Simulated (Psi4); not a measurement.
# C3O2 (carbon suboxide) at revPBE/6-311+G(d,p)

What is the vertical singlet–triplet gap of C3O2 (carbon suboxide) at revPBE/6-311+G**? 

The calculation is run with Psi4 1.11.

2 further runs of the same task are left out: 2 set aside as unsound or not needed.

### 1 The system as given

C3O2: 5 atoms, total charge 0, spin state singlet. As SMILES, `O=C=C=C=O`. The shape is that of a PBE0-D4/def2-TZVP optimisation.

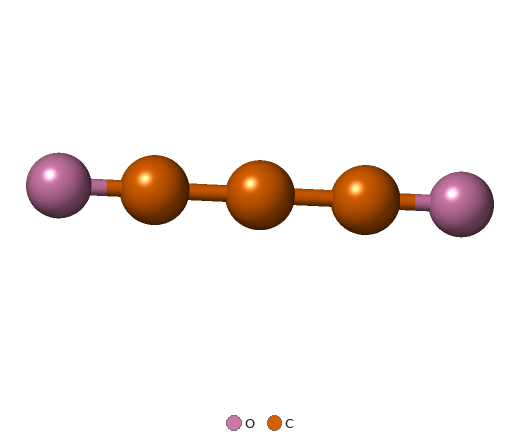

Viewed from a chosen angle; oxygen pink, carbon orange.

### 2 Energy and forces at revPBE/6-311+G(d,p)

File job.py:

```python
import psi4

psi4.set_memory(1600000000)
psi4.set_num_threads(1)
psi4.set_output_file('psi4.out', False)

molecule = psi4.geometry("""
0 1
O      0.309400    -2.066800     1.252900
C      0.166300    -1.090000     0.652600
C      0.008600    -0.014800    -0.008100
C     -0.146600     1.060500    -0.669200
O     -0.287900     2.037500    -1.269700
symmetry c1
no_reorient
no_com
""")

psi4.set_options({
    'basis': '6-311+G**',
    'reference': 'rks',
    'puream': True,
    'e_convergence': 1e-09,
    'd_convergence': 1e-08,
    'scf_type': 'pk',
    'dft_radial_points': 99,
    'dft_spherical_points': 590,
})

result, w = psi4.gradient("revpbe", return_wfn=True)
psi4.oeprop(w, "LOWDIN_CHARGES", "MULLIKEN_CHARGES", "WIBERG_LOWDIN_INDICES")
print('gradient / Eh bohr^-1')
print(result.np.round(6))
print(f'energy = {w.energy():.10f} Eh')
```

Command:

```
$ python job.py
```

psi4.out:

```text
Psi4 1.11 release

gradient() will perform analytic gradient computation.

   => Loading Basis Set <=

    Name: 6-311+G**
    Role: ORBITAL
    Keyword: BASIS

         ---------------------------------------------------------
                                   SCF
                              RKS Reference
                        1 Threads,   1525 MiB Core
         ---------------------------------------------------------

  ==> Geometry <==

    Molecular point group: c1
    Full point group: C1

    Geometry (in Angstrom), charge = 0, multiplicity = 1:

       Center              X                  Y                   Z               Mass
    ------------   -----------------  -----------------  -----------------  -----------------
         O            0.309400000000    -2.066800000000     1.252900000000    15.994914619570
         C            0.166300000000    -1.090000000000     0.652600000000    12.000000000000
         C            0.008600000000    -0.014800000000    -0.008100000000    12.000000000000
         C           -0.146600000000     1.060500000000    -0.669200000000    12.000000000000
         O           -0.287900000000     2.037500000000    -1.269700000000    15.994914619570

  Running in c1 symmetry.

  Rotational constants: A =    827.39231  B =      0.07417  C =      0.07416 [cm^-1]
  Rotational constants: A = 24804597.38296  B =   2223.51055  C =   2223.31180 [MHz]
  Nuclear repulsion =  123.055122810583683

  Charge       = 0
  Multiplicity = 1
  Electrons    = 34
  Nalpha       = 17
  Nbeta        = 17

  ==> Algorithm <==

  SCF Algorithm Type is PK.
  DIIS enabled.
  MOM disabled.
  Fractional occupation disabled.
  Guess Type is SAD.
  Energy threshold   = 1.00e-09
  Density threshold  = 1.00e-08
  Integral threshold = 1.00e-12

  ==> Primary Basis <==

  Basis Set: 6-311+G**
    Blend: 6-311+G**
    Number of shells: 50
    Number of basis functions: 110
    Number of Cartesian functions: 115
    Spherical Harmonics?: true
    Max angular momentum: 2

  ==> DFT Potential <==

   => LibXC <=

    Version 7.1.2

   => Composite Functional: REVPBE <=

    revPBE GGA Exchange-Correlation Functional

    Deriv               =              1
    GGA                 =           TRUE
    Meta                =          FALSE

    Exchange Hybrid     =          FALSE
    MP2 Hybrid          =          FALSE

   => Exchange Functionals <=

    1.0000   XC_GGA_X_PBE_R

   => Correlation Functionals <=

    1.0000     XC_GGA_C_PBE

   => LibXC Density Thresholds  <==

    XC_GGA_C_PBE:  1.00E-12
    XC_GGA_X_PBE_R:  1.00E-15

   => Molecular Quadrature <=

    Radial Scheme          =       TREUTLER
    Pruning Scheme         =           NONE
    Nuclear Scheme         =       TREUTLER

    Blocking Scheme        =         OCTREE
    BS radius alpha        =              1
    Pruning alpha          =              1
    Radial Points          =             99
    Spherical Points       =            590
    Total Points           =         283826
    Total Blocks           =           2133
    Max Points             =            256
    Max Functions          =            103
    Weights Tolerance      =       1.00E-15

  ==> Integral Setup <==

  Using in-core PK algorithm.
   Calculation information:
      Number of atoms:                   5
      Number of AO shells:              50
      Number of primitives:             95
      Number of atomic orbitals:       115
      Number of basis functions:       110

      Integral cutoff                 1.00e-12
      Number of threads:                 1

  Performing in-core PK
  Using 37277130 doubles for integral storage.
  We computed 696792 shell quartets total.
  Whereas there are 813450 unique shell quartets.

  ==> DiskJK: Disk-Based J/K Matrices <==

    J tasked:                  Yes
    K tasked:                   No
    wK tasked:                  No
    Memory [MiB]:             1117
    Schwarz Cutoff:          1E-12

  Cached 3.7% of DFT collocation blocks in 0.024 [GiB].

  Minimum eigenvalue in the overlap matrix is 2.1050400203E-06.
  Reciprocal condition number of the overlap matrix is 2.8960640909E-07.
    Using symmetric orthogonalization.

  ==> Pre-Iterations <==

  SCF Guess: Superposition of Atomic Densities via on-the-fly atomic UHF (no occupation information).

   -------------------------
    Irrep   Nso     Nmo
   -------------------------
     A        110     110
   -------------------------
    Total     110     110
   -------------------------

  ==> Iterations <==

                        Total Energy        Delta E     RMS |[F,P]|

   @RKS iter SAD:  -264.21796918202045   -2.64218e+02   0.00000e+00
   @RKS iter   1:  -264.42441906667830   -2.06450e-01   7.68533e-03 DIIS/ADIIS
   @RKS iter   2:  -264.25442558967552    1.69993e-01   8.45319e-03 DIIS/ADIIS
   @RKS iter   3:  -264.69542313446306   -4.40998e-01   3.14220e-03 DIIS/ADIIS
   @RKS iter   4:  -264.73697758208721   -4.15544e-02   1.45526e-03 DIIS/ADIIS
   @RKS iter   5:  -264.74442037364634   -7.44279e-03   5.48758e-04 DIIS/ADIIS
   @RKS iter   6:  -264.74594679081247   -1.52642e-03   3.79767e-05 DIIS
   @RKS iter   7:  -264.74595436235745   -7.57154e-06   7.37128e-06 DIIS
   @RKS iter   8:  -264.74595454857024   -1.86213e-07   3.55762e-06 DIIS
   @RKS iter   9:  -264.74595463088843   -8.23182e-08   2.17677e-07 DIIS
   @RKS iter  10:  -264.74595463117430   -2.85866e-10   3.43960e-08 DIIS
   @RKS iter  11:  -264.74595463117947   -5.17275e-12   1.58008e-08 DIIS
   @RKS iter  12:  -264.74595463118226   -2.78533e-12   5.65924e-10 DIIS
  Energy and wave function converged.

  ==> Post-Iterations <==

   Electrons on quadrature grid:
      Ntotal   =   34.0000000087 ; deviation = 8.677e-09

    Orbital Energies [Eh]
    ---------------------

    Doubly Occupied:

       1A    -18.841417     2A    -18.841404     3A    -10.031964
       4A    -10.031952     5A     -9.928669     6A     -1.056921
       7A     -1.056303     8A     -0.757201     9A     -0.644101
      10A     -0.478292    11A     -0.471593    12A     -0.441446
      13A     -0.441446    14A     -0.417879    15A     -0.417879
      16A     -0.264391    17A     -0.264391

    Virtual:

      18A     -0.095940    19A     -0.095940    20A     -0.018751
      21A      0.012065    22A      0.032834    23A      0.032834
      24A      0.052279    25A      0.077814    26A      0.077817
      27A      0.087423    28A      0.111471    29A      0.112566
      30A      0.112616    31A      0.132135    32A      0.132136
      33A      0.178428    34A      0.180817    35A      0.242619
      36A      0.260884    37A      0.267088    38A      0.267088
      39A      0.272910    40A      0.272912    41A      0.280329
      42A      0.307300    43A      0.374570    44A      0.518175
      45A      0.525303    46A      0.525312    47A      0.534925
      48A      0.534925    49A      0.666989    50A      0.666989
      51A      0.676245    52A      0.695987    53A      0.850452
      54A      0.893290    55A      0.973129    56A      0.986447
      57A      0.986447    58A      1.009786    59A      1.013237
      60A      1.013248    61A      1.082865    62A      1.082865
      63A      1.094855    64A      1.101749    65A      1.121185
      66A      1.121188    67A      1.157886    68A      1.157886
      69A      1.240094    70A      1.484422    71A      1.484422
      72A      1.542551    73A      1.542551    74A      1.844713
      75A      1.903712    76A      2.127274    77A      2.127277
      78A      2.278146    79A      2.563407    80A      2.563407
      81A      2.655569    82A      2.688559    83A      2.688559
      84A      2.698062    85A      2.698062    86A      2.789825
      87A      2.789833    88A      2.823494    89A      2.823495
      90A      2.930092    91A      3.105183    92A      3.342278
      93A      3.353646    94A      3.353649    95A      3.536148
      96A      3.536150    97A      3.664897    98A      3.699808
      99A      3.886261   100A      4.912574   101A      4.912574
     102A      4.925931   103A      4.925936   104A      5.517387
     105A      5.669169   106A     23.256081   107A     24.182143
     108A     25.188836   109A     49.650605   110A     49.692503

    Final Occupation by Irrep:
              A
    DOCC [    17 ]
    NA   [    17 ]
    NB   [    17 ]

  @RKS Final Energy:  -264.74595463118226

   => Energetics <=

    Nuclear Repulsion Energy =            123.0551228105836827
    One-Electron Energy =                -602.7716909989717351
    Two-Electron Energy =                 248.3102301840179962
    DFT Exchange-Correlation Energy =     -33.3396166268121661
    Empirical Dispersion Energy =           0.0000000000000000
    VV10 Nonlocal Energy =                  0.0000000000000000
    Total Energy =                       -264.7459546311822578

Computation Completed

Properties will be evaluated at   0.000000,   0.000000,   0.000000 [a0]

Properties computed using the SCF density matrix

 Multipole Moments:

 ------------------------------------------------------------------------------------
     Multipole            Electronic (a.u.)      Nuclear  (a.u.)        Total (a.u.)
 ------------------------------------------------------------------------------------

 L = 1.  Multiply by 2.5417464519 to convert [e a0] to [Debye]
 Dipole X            :         -0.6457459            0.6459084            0.0001624
 Dipole Y            :          0.9450261           -0.9452410           -0.0002149
 Dipole Z            :          0.5340814           -0.5340366            0.0000448
 Magnitude           :                                                    0.0002731

 ------------------------------------------------------------------------------------

	total time  =         14 seconds =       0.23 minutes

         ------------------------------------------------------------
                                   SCF GRAD
         ------------------------------------------------------------

  ==> Geometry <==

    Molecular point group: c1
    Full point group: C1

    Geometry (in Angstrom), charge = 0, multiplicity = 1:

       Center              X                  Y                   Z               Mass
    ------------   -----------------  -----------------  -----------------  -----------------
         O            0.309400000000    -2.066800000000     1.252900000000    15.994914619570
         C            0.166300000000    -1.090000000000     0.652600000000    12.000000000000
         C            0.008600000000    -0.014800000000    -0.008100000000    12.000000000000
         C           -0.146600000000     1.060500000000    -0.669200000000    12.000000000000
         O           -0.287900000000     2.037500000000    -1.269700000000    15.994914619570

  Nuclear repulsion =  123.055122810583683

  ==> Basis Set <==

  Basis Set: 6-311+G**
    Blend: 6-311+G**
    Number of shells: 50
    Number of basis functions: 110
    Number of Cartesian functions: 115
    Spherical Harmonics?: true
    Max angular momentum: 2

  ==> DirectJKGrad: Integral-Direct SCF Gradients <==

    Gradient:                    1
    J tasked:                  Yes
    K tasked:                   No
    wK tasked:                  No
    Integrals threads:           1
    Schwarz Cutoff:          1E-12

  ==> DFT Potential <==

   => LibXC <=

    Version 7.1.2

   => Composite Functional: REVPBE <=

    revPBE GGA Exchange-Correlation Functional

    Deriv               =              1
    GGA                 =           TRUE
    Meta                =          FALSE

    Exchange Hybrid     =          FALSE
    MP2 Hybrid          =          FALSE

   => Exchange Functionals <=

    1.0000   XC_GGA_X_PBE_R

   => Correlation Functionals <=

    1.0000     XC_GGA_C_PBE

   => LibXC Density Thresholds  <==

    XC_GGA_C_PBE:  1.00E-12
    XC_GGA_X_PBE_R:  1.00E-15

   => Molecular Quadrature <=

    Radial Scheme          =       TREUTLER
    Pruning Scheme         =           NONE
    Nuclear Scheme         =       TREUTLER

    Blocking Scheme        =         OCTREE
    BS radius alpha        =              1
    Pruning alpha          =              1
    Radial Points          =             99
    Spherical Points       =            590
    Total Points           =         283826
    Total Blocks           =           2133
    Max Points             =            256
    Max Functions          =            103
    Weights Tolerance      =       1.00E-15

  -Total Gradient:
     Atom            X                  Y                   Z
    ------   -----------------  -----------------  -----------------
       1       -0.005296656578     0.036191329832    -0.022240166745
       2        0.003048244038    -0.020800202131     0.012780235993
       3        0.000008282370     0.000015560526    -0.000003869129
       4       -0.002978739869     0.020697511647    -0.012735342750
       5        0.005218817515    -0.036104204531     0.022199147706

	total time  =          6 seconds =       0.10 minutes

Properties will be evaluated at   0.000000,   0.000000,   0.000000 [a0]
OEProp: No title given, name of density matrix used for the following properties is 'SCF density'
  Mulliken Charges: (a.u.)
   Center  Symbol    Alpha    Beta     Spin     Total
       1     O     4.08654  4.08654  0.00000 -0.17307
       2     C     3.52893  3.52893  0.00000 -1.05786
       3     C     1.76893  1.76893  0.00000  2.46214
       4     C     3.52906  3.52906  0.00000 -1.05811
       5     O     4.08655  4.08655  0.00000 -0.17310

   Total alpha = 17.00000, Total beta = 17.00000, Total charge = -0.00000

  Lowdin Charges: (a.u.)
   Center  Symbol    Alpha    Beta     Spin     Total
       1     O     3.99810  3.99810  0.00000  0.00380
       2     C     2.94302  2.94302  0.00000  0.11396
       3     C     3.11774  3.11774  0.00000 -0.23548
       4     C     2.94301  2.94301  0.00000  0.11398
       5     O     3.99813  3.99813  0.00000  0.00374

  Total alpha = 17.00000, Total beta = 17.00000, Total charge = -0.00000

  Wiberg Bond Indices using Orthogonal Lowdin Orbitals:

  Irrep: 1 Size: 5 x 5

                 1                   2                   3                   4                   5

    1     0.00000000000000     2.53150737516537     0.30457510636057     0.12863617512859     0.08807554339223
    2     2.53150737516537     0.00000000000000     1.82642265032711     0.27709942155674     0.12864320695885
    3     0.30457510636057     1.82642265032711     0.00000000000000     1.82649985404964     0.30458062757721
    4     0.12863617512859     0.27709942155674     1.82649985404964     0.00000000000000     2.53140305179447
    5     0.08807554339223     0.12864320695885     0.30458062757721     2.53140305179447     0.00000000000000

  Atomic Valences:

 #  #
 Irrep: 1
      1:    3.052794200046757
      2:    4.763672654008069
      3:    4.262078238314526
      4:    4.763638502529442
      5:    3.052702429722753
```

On the terminal:

```text
Memory set to   1.490 GiB by Python driver.
  Threads set to 1 by Python driver.
gradient / Eh bohr^-1
[[-5.2970e-03  3.6191e-02 -2.2240e-02]
 [ 3.0480e-03 -2.0800e-02  1.2780e-02]
 [ 8.0000e-06  1.6000e-05 -4.0000e-06]
 [-2.9790e-03  2.0698e-02 -1.2735e-02]
 [ 5.2190e-03 -3.6104e-02  2.2199e-02]]
energy = -264.7459546312 Eh
```

It took 21 s on 1 thread of Intel Xeon Platinum 8488C (Sapphire Rapids), shared host; peak memory 0.52 GiB.

[end of part 1 of 2]
